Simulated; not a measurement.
A series of calculations on SnPH$_{6}$Cl

Part 1: Relaxation

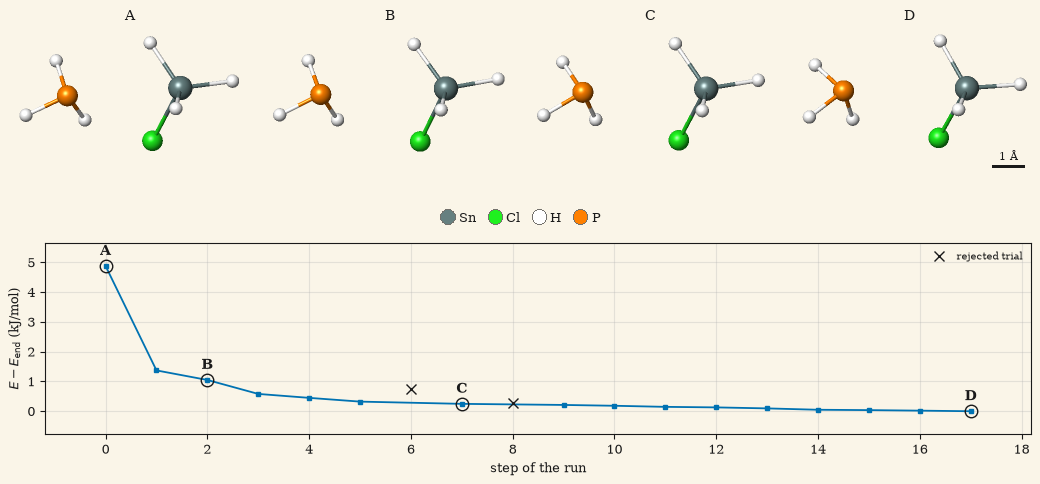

Frames of a relaxation of SnPH6Cl, marked on the history of the run. The picture is a ball-and-stick view, seen at a tilt.

The run was meant to prepare an end point of a later path (reaction) calculation, from a guessed geometry; whether the relaxed structure still is that end point isn't judged here.

Method: RKS PBE-D4/def2-SVP.

The input:
```yaml
crystal:
  periodic: [false, false, false]
  atoms:
    - { symbol: Sn, position_ang: [0.361131, 0.121763, -0.158053] }
    - { symbol: Cl, position_ang: [0.610407, -0.058439, 2.225883] }
    - { symbol: H, position_ang: [1.976538, 0.079928, -0.767885] }
    - { symbol: H, position_ang: [-0.429574, 1.618546, -0.461625] }
    - { symbol: H, position_ang: [-0.543126, -1.266396, -0.634227] }
    - { symbol: P, position_ang: [-3.07579, -0.061767, 1.102712] }
    - { symbol: H, position_ang: [-3.132369, -1.488428, 0.908163] }
    - { symbol: H, position_ang: [-4.030419, -0.098539, 2.184241] }
    - { symbol: H, position_ang: [-1.953497, -0.158768, 1.98399] }
basis:
  gaussian: { orbitals: def2-SVP }
hamiltonian:
  xc: pbe
  dispersion: d4
relax:
  f_tol: 0.03
  max_steps: 50
output:
  orbitals: {}
```

Run as
```bash
dft run input.yaml --threads 2 --pin off --max-ram 3072MiB --backend cpu --events-out ev --progress --plain --runs-dir out
```

What happens along the run?

Answer. Over 15 accepted moves (17 points after the start) the energy falls by 4.88 kJ/mol. Largest force component: 0.35 eV/Å at the start, 0.027 eV/Å at the end. The line search rejected the trial steps at points 6, 8 of the run, counted from 0. The forces were under the threshold at step 5 (counted from 0), but the run went on from there. H7 moves most after the best rigid fit: 0.68 Å. Largest moves by element: H 0.68 Å, P 0.26 Å, Cl 0.23 Å, Sn 0.21 Å. Near-neighbour distances that change, for instance: Sn1–Cl2 2.404 → 2.386 Å, P6–H9 1.430 → 1.439 Å. Cost: 29 s on 2 threads of Arm Neoverse V1, with other jobs on the host, peak memory 0.13 GiB. From step 0 to 2: Cl and H atoms move most (0.25 Å), energy −3.83 kJ/mol. From step 2 to 7: H8 moves most (0.22 Å), energy −0.80 kJ/mol. From step 7 to 17: H8 moves most (0.26 Å), energy −0.25 kJ/mol.

```
step  E − E(0), kJ/mol  largest force component, eV/Å      note
   0              0.00                         0.3463          
   1             -3.51                         0.0643          
   2             -3.83                         0.0924          
   3             -4.30                         0.0732          
   4             -4.43                         0.0456          
   5             -4.56                         0.0067          
   6             -4.12                         0.2800  rejected
   7             -4.63                         0.0466          
   8             -4.60                         0.0897  rejected
   9             -4.67                         0.0409          
  10             -4.70                         0.0567          
  11             -4.73                         0.0675          
  12             -4.75                         0.0641          
  13             -4.79                         0.0496          
  14             -4.83                         0.0524          
  15             -4.84                         0.0762          
  16             -4.86                         0.0633          
  17             -4.88                         0.0271
```

Limits of the set-up: the start holds two separate molecules, 2.6 Å apart at their closest, whose relative position is a soft coordinate.

Part 2: Relaxation

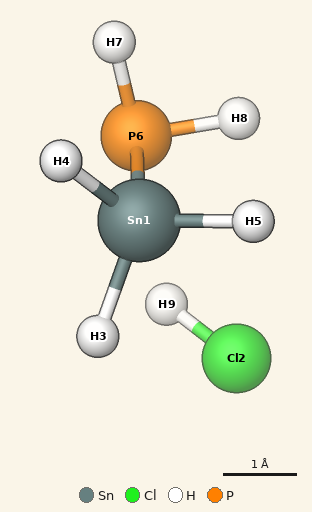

This is the input geometry for a relaxation of SnPH6Cl. Style: ball-and-stick. Shown from a free direction.

The run was meant to prepare an end point of a later path (reaction) calculation, from a guessed geometry; whether the relaxed structure still is that end point isn't judged here.

Level of theory: RKS PBE-D4/def2-SVP.

Input file:
```yaml
crystal:
  periodic: [false, false, false]
  atoms:
    - { symbol: Sn, position_ang: [-0.564604, 0.014391, -0.350184] }
    - { symbol: Cl, position_ang: [0.174975, -0.638449, 3.12675] }
    - { symbol: H, position_ang: [0.748674, 0.868738, 0.357528] }
    - { symbol: H, position_ang: [-0.984301, 0.803373, -1.832717] }
    - { symbol: H, position_ang: [-0.113828, -1.615121, -0.675052] }
    - { symbol: P, position_ang: [-2.53005, 0.137022, 1.162029] }
    - { symbol: H, position_ang: [-3.511852, 0.151246, 0.107608] }
    - { symbol: H, position_ang: [-2.611653, -1.287941, 1.342511] }
    - { symbol: H, position_ang: [-0.824062, 0.254642, 3.144728] }
basis:
  gaussian: { orbitals: def2-SVP }
hamiltonian:
  xc: pbe
  dispersion: d4
relax:
  f_tol: 0.03
  max_steps: 50
output:
  orbitals: {}
```

Launched with:
```bash
dft run input.yaml --threads 2 --pin off --max-ram 3072MiB --backend cpu --events-out ev --progress --plain --runs-dir out
```

Predict the outcome.

Over 13 accepted moves (16 points after the start) the energy falls by 11.2 kJ/mol. The largest force component goes from 0.64 to 0.0064 eV/Å. The line search rejected the trial steps at points 3, 8, 12 of the run, counted from 0. The forces were under the threshold at step 13 (counted from 0), but the run went on from there. The atom that moves furthest after the best rigid fit is H7 (0.94 Å). Largest moves by element: H 0.94 Å, Cl 0.39 Å, P 0.31 Å, Sn 0.06 Å. Near-neighbour distances that change, for instance: Sn1–P6 2.483 → 2.551 Å, Cl2–H9 1.340 → 1.316 Å. Bond angles that change, for instance: H5–Sn1–P6 111.6° → 107.4°, H4–Sn1–P6 107.9° → 110.9°. Among other motions, groups turn about Sn1–P6 by about 70°. Cost: 29 s on 2 threads of Arm Neoverse V1, on a shared host, peak memory 0.13 GiB.

Step by step:

```
step  E − E(0), kJ/mol  largest force component, eV/Å      note
   0              0.00                         0.6392          
   1             -3.50                         0.7514          
   2             -5.15                         0.5404          
   3             -3.98                         0.6923  rejected
   4             -6.46                         0.3577          
   5             -6.93                         0.3766          
   6             -8.02                         0.0470          
   7             -8.80                         0.0645          
   8             -8.70                         0.2810  rejected
   9             -9.23                         0.0814          
  10             -9.64                         0.1219          
  11            -10.48                         0.0332          
  12             -9.88                         0.4394  rejected
  13            -10.83                         0.0258          
  14            -10.90                         0.1817          
  15            -10.92                         0.1479          
  16            -11.25                         0.0064
```

Final geometry:

```xyz
9

Sn   -0.5358   -0.0207   -0.3930
Cl    0.3763   -0.4964    3.4264
H     0.4406    1.3322    0.0359
H    -1.1315    0.1702   -2.0066
H     0.3492   -1.4923   -0.2618
P    -2.4590   -0.1376    1.2788
H    -3.2570    0.8814    0.6505
H    -3.1309   -1.2250    0.6187
H    -0.8686   -0.3241    3.0342
```

After the run, drawn alike:

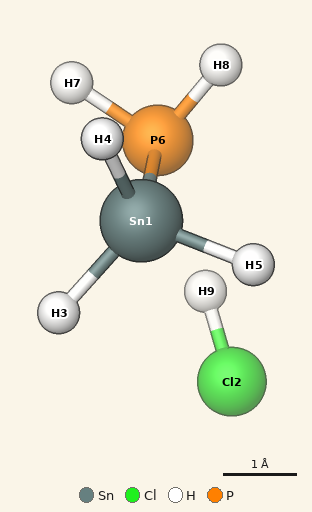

Limits of the set-up: the start holds two separate molecules, 2.6 Å apart at their closest, whose relative position is a soft coordinate.

Part 3: Path

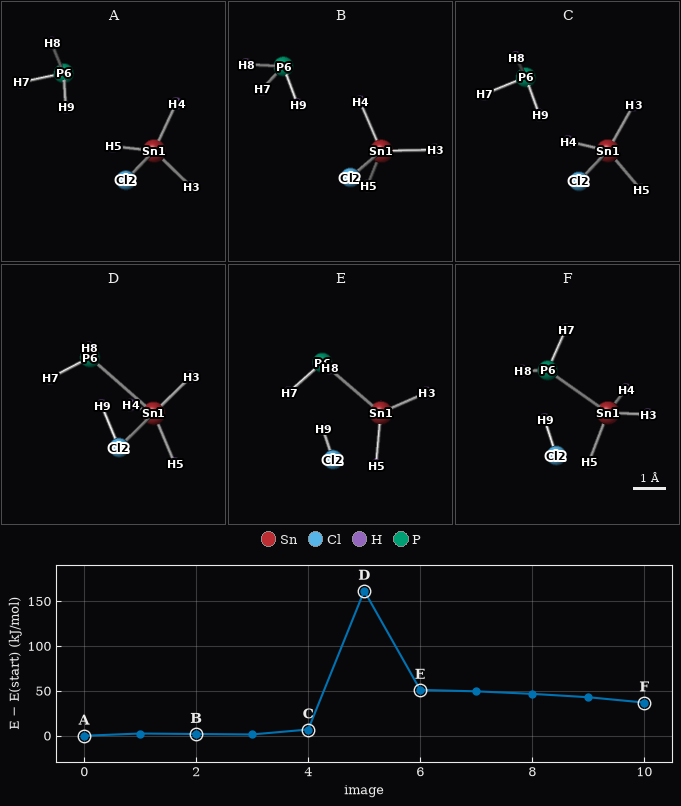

NEB run on SnPH6Cl, made up at the start of SnH3Cl and PH₃. Images are numbered from 0 (start) to 10 (end). Frames A to F are images 0, 2, 4, 5, 6, 10. A ball-and-stick model, seen from a free direction.

All numbers below come from RKS PBE-D4/def2-SVP. Run with 9 movable images; climbing image; force threshold 0.05 eV/Å; iteration limit 60; starting path through a guess of the saddle point.

> Read off the barrier and say what moves.

The path has more than one stage, and so few images may leave a stage unresolved. Breaking: P6–H9 (1.44 → 1.80 at the top → 2.38 Å), Sn1–Cl2 (2.39 → 2.79 at the top → 3.96 Å). Forming: Cl2–H9 (3.01 → 1.58 at the top → 1.32 Å), Sn1–P6 (3.94 → 2.81 at the top → 2.55 Å). Forward barrier 161.6 kJ/mol, backward barrier 124.6 kJ/mol, with image 5 at the top; the reaction energy is +37.0 kJ/mol. The band converged in 41 iterations. The largest component of the band force went from 79 to 0.041 eV/Å. The climbing image converged on the top of the path. Its vibrational analysis gives one imaginary mode (853i cm⁻¹), as a transition state must have.

Limits of the set-up: the start holds two separate molecules, 3.0 Å apart at their closest, whose relative position is a soft coordinate.
